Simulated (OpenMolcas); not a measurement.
# [C2H4]+ (SMILES [CH2][CH2+]): a chain of runs

Wanted: a series of 14 runs (UHF/ANO-L-MB, CASSCF(3,3)/ANO-L-VDZP, CASPT2[IPEA 0](3,3)/ANO-L-VDZP, CASPT2(3,3)/ANO-L-VDZP, MC-PDFT[tOreLYP](3,3)/ANO-L-VDZP) of C2H4. 

The results are computed with OpenMolcas 26.06.

1 further run of the same task is left out (it didn't finish).

**1. The system as given**

[C2H4]+ has 6 atoms, charge +1, and is taken as a doublet. SMILES: `[CH2][CH2+]`. The coordinates come from a GFN2-xTB relaxation. This is one conformer, not always the lowest.

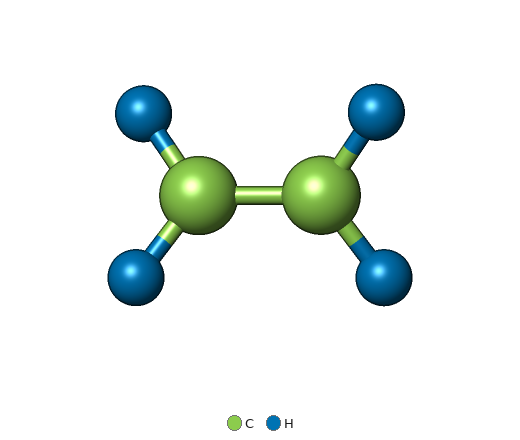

The structure, seen from a chosen angle (carbon green, hydrogen blue).

**2. A single-point energy at UHF/ANO-L-MB (run 1)**

Input file step1.input:

```
&gateway
 coord
 6
 angstrom
 C       -0.161720      -0.630520      -0.058830
 C        0.161070       0.630500       0.058990
 H       -1.053630      -1.096470       0.377870
 H        0.421130      -1.380370      -0.609050
 H        0.716390       1.210870      -0.688350
 H       -0.083230       1.265990       0.919370
 basis
 ANO-L-MB
 group
 NoSym

&seward

&scf
 uhf
 charge
 1
 spin
 2
 prorbitals
 1 1
```

Run with:

```bash
$ export MOLCAS_MEM=1860
$ pymolcas step1.input > step1.log
```

Log, cut to the lines that bear on the results:

```text
--- Start Module: gateway ---
[...]
--- Stop Module: gateway /rc=_RC_ALL_IS_WELL_ ---
--- Start Module: seward ---
[...]
      Basis functions           14
--- Stop Module: seward /rc=_RC_ALL_IS_WELL_ ---
--- Start Module: scf ---
[...]
       Convergence after  14 Iterations
[...]
::    Total SCF energy                                -77.3831916060
[...]
      Total spin, S                                     0.5052935938
[...]
      Total electronic charge=   15.000000
      Total            charge=    1.000000
[...]
      Dipole Moment (debye):
      Origin of the operator (angstrom)=   -0.0003   -0.0000    0.0001
                   X=  2.4153E-03               Y= -3.6700E-04               Z= -1.1403E-03           Total=  2.6960E-03
      Center of Charge (angstrom)
[...]
--- Stop Module: scf /rc=_RC_ALL_IS_WELL_ ---
[...]
```

Run time: 2.2 s. Hardware: 1 thread of Arm Neoverse V1, shared host; peak memory 0.37 GiB.

**3. The vertical excitations at CASSCF(3,3)/ANO-L-VDZP (4 states averaged) (run 2)**

Input file step2.input:

```
* C2H4 CASSCF
>>> EXPORT MOLCAS_PRINT=2

&GATEWAY
  COORD
  6
  angstrom
  C       -0.161720      -0.630520      -0.058830
  C        0.161070       0.630500       0.058990
  H       -1.053630      -1.096470       0.377870
  H        0.421130      -1.380370      -0.609050
  H        0.716390       1.210870      -0.688350
  H       -0.083230       1.265990       0.919370
  BASIS=ANO-L-MB
  GROUP=NoSym

&SEWARD

&RASSCF
  FILEORB=$CurrDir/step1.UnaOrb
  ALTER=2
  1 4 7
  1 9 14
  SPIN=2
  NACTEL=3 0 0
  INACTIVE=6
  RAS2=3
  CIROOT=4 4 1
  ORBLISTING=Nothing
>>> COPY $Project.RunFile RUNFIL1
>>> COPY $Project.RasOrb INPORB

&GATEWAY
  COORD
  6
  angstrom
  C       -0.161720      -0.630520      -0.058830
  C        0.161070       0.630500       0.058990
  H       -1.053630      -1.096470       0.377870
  H        0.421130      -1.380370      -0.609050
  H        0.716390       1.210870      -0.688350
  H       -0.083230       1.265990       0.919370
  BASIS=ANO-L-VDZP
  GROUP=NoSym

&SEWARD
>>> COPY $Project.RunFile RUNFIL2

&EXPBAS

&RASSCF
  FILEORB=$Project.ExpOrb
  SPIN=2
  NACTEL=3 0 0
  INACTIVE=6
  RAS2=3
  CIROOT=4 4 1
  ORBLISTING=Nothing
```

Run with:

```bash
$ export MOLCAS_MEM=1860
$ pymolcas step2.input > step2.log
```

Log, cut to the lines that bear on the results:

```text
--- Start Module: gateway ---
[...]
      Basis functions           14
[...]
      Number of active orbitals                  3
[...]
      Spin quantum number                      0.5
[...]
      Active orbitals                            3
[...]
      Number of CSFs                             8
[...]
      Number of root(s) required                 4
[...]
      Convergence after174 iterations
[...]
      printout of CI-coefficients larger than  0.05 for root  1
      energy=     -77.383986
      conf/sym  111     Coeff  Weight
             1  2u0   0.97879 0.95802
             2  u20   0.18638 0.03474
             7  u02  -0.07901 0.00624
[...]
      Natural orbitals and occupation numbers for root  1
      sym 1:   1.990677   0.994846   0.014478
      Natural orbitals and occupation numbers for root  2
      sym 1:   0.994668   1.900821   0.104511
      Natural orbitals and occupation numbers for root  3
      sym 1:   1.872718   0.127282   1.000000
[...]
::    RASSCF root number  1 Total energy:    -77.38398601
::    RASSCF root number  2 Total energy:    -77.27098700
[...]
      Basis functions           48
[...]
--- Start Module: expbas ---
[...]
      Convergence after 11 iterations
[...]
      Natural orbitals and occupation numbers for root  1
      sym 1:   1.994099   0.996665   0.009236
      Natural orbitals and occupation numbers for root  2
      sym 1:   0.996638   1.900023   0.103339
      Natural orbitals and occupation numbers for root  3
      sym 1:   1.903340   0.096660   1.000000
      Natural orbitals and occupation numbers for root  4
      sym 1:   1.545845   0.454155   1.000000
      ************************************************************************************************************************
      *                                                    Final results                                                     *
[...]
::    RASSCF root number  1 Total energy:    -77.71192300
::    RASSCF root number  2 Total energy:    -77.56678339
::    RASSCF root number  3 Total energy:    -77.49989441
::    RASSCF root number  4 Total energy:    -77.37653560
[...]
      Total electronic charge=   15.000000
      Total            charge=    1.000000
[...]
      Dipole Moment (debye):
      Origin of the operator (angstrom)=   -0.0003   -0.0000    0.0001
                   X=  2.4883E-03               Y=  1.3467E-03               Z=  1.5707E-04           Total=  2.8337E-03
      Center of Charge (angstrom)
[...]
```

Wall time 14 s (1 thread of Arm Neoverse V1, shared host); peak memory 0.38 GiB.

The roots found:

```
excited state  energy (eV)
            1        3.949
            2        5.770
            3        9.126
```

Runs 3 to 8 aren't shown in full; the table further down has their settings and results.

**4. The vertical excitations at CASPT2(3,3)/ANO-L-VDZP (casscf solver NoQune, ipea shift 0.25 Eh, pt2 variant MS, 4 states averaged) (run 9)**

Input file step9.input:

```
* C2H4 CASPT2
&GATEWAY
Coord
6
angstrom
C       -0.161720      -0.630520      -0.058830
C        0.161070       0.630500       0.058990
H       -1.053630      -1.096470       0.377870
H        0.421130      -1.380370      -0.609050
H        0.716390       1.210870      -0.688350
H       -0.083230       1.265990       0.919370
Basis=ANO-L-VDZP
Group=NoSym
&SEWARD
&RASSCF
FileOrb=$CurrDir/step2.RasOrb
Spin=2
Nactel=3 0 0
Inactive=6
Ras2=3
CIRoot=4 4 1
NoQune
OrbListing=Nothing
&CASPT2
Multistate=all
Imaginary=0.2
```

Run with:

```bash
$ export MOLCAS_MEM=1860
$ pymolcas step9.input > step9.log
```

Log, cut to the lines that bear on the results:

```text
--- Start Module: gateway ---
[...]
--- Stop Module: gateway /rc=_RC_ALL_IS_WELL_ ---
[...]
      Basis functions           48
[...]
--- Start Module: rasscf ---
[...]
      Number of active orbitals                  3
[...]
      Spin quantum number                      0.5
[...]
      Active orbitals                            3
[...]
      Number of CSFs                             8
[...]
      Number of root(s) required                 4
[...]
      Convergence after  4 iterations
[...]
      printout of CI-coefficients larger than  0.05 for root  1
      energy=     -77.711923
      conf/sym  111     Coeff  Weight
             1  2u0   0.98813 0.97639
             2  u20   0.13780 0.01899
             7  u02  -0.06212 0.00386
[...]
      Natural orbitals and occupation numbers for root  1
      sym 1:   1.994099   0.996665   0.009236
      Natural orbitals and occupation numbers for root  2
      sym 1:   0.996638   1.900023   0.103340
      Natural orbitals and occupation numbers for root  3
      sym 1:   1.903339   0.096661   1.000000
      Natural orbitals and occupation numbers for root  4
      sym 1:   1.545848   0.454152   1.000000
      ************************************************************************************************************************
      *                                                    Final results                                                     *
[...]
::    RASSCF root number  1 Total energy:    -77.71192301
::    RASSCF root number  2 Total energy:    -77.56678386
[...]
      Total electronic charge=   15.000000
      Total            charge=    1.000000
[...]
      Dipole Moment (debye):
      Origin of the operator (angstrom)=   -0.0003   -0.0000    0.0001
                   X=  2.5474E-03               Y=  1.5355E-03               Z=  1.8416E-04           Total=  2.9800E-03
      Center of Charge (angstrom)
[...]
--- Stop Module: rasscf /rc=_RC_ALL_IS_WELL_ ---
[...]
--- Start Module: caspt2 ---
[...]
::    MS-CASPT2 Root  1     Total energy:    -77.92995549
::    MS-CASPT2 Root  2     Total energy:    -77.81415353
::    MS-CASPT2 Root  3     Total energy:    -77.73147708
::    MS-CASPT2 Root  4     Total energy:    -77.61887484
[...]
--- Stop Module: caspt2 /rc=_RC_ALL_IS_WELL_ ---
[...]
```

It took 5.1 s on 1 thread of Arm Neoverse V1, shared host; peak memory 0.38 GiB.

The roots found:

```
excited state  energy (eV)
            1        3.151
            2        5.401
            3        8.465
```

Runs 10 to 13 aren't shown in full; the table further down has their settings and results.

[end of part 1 of 2]
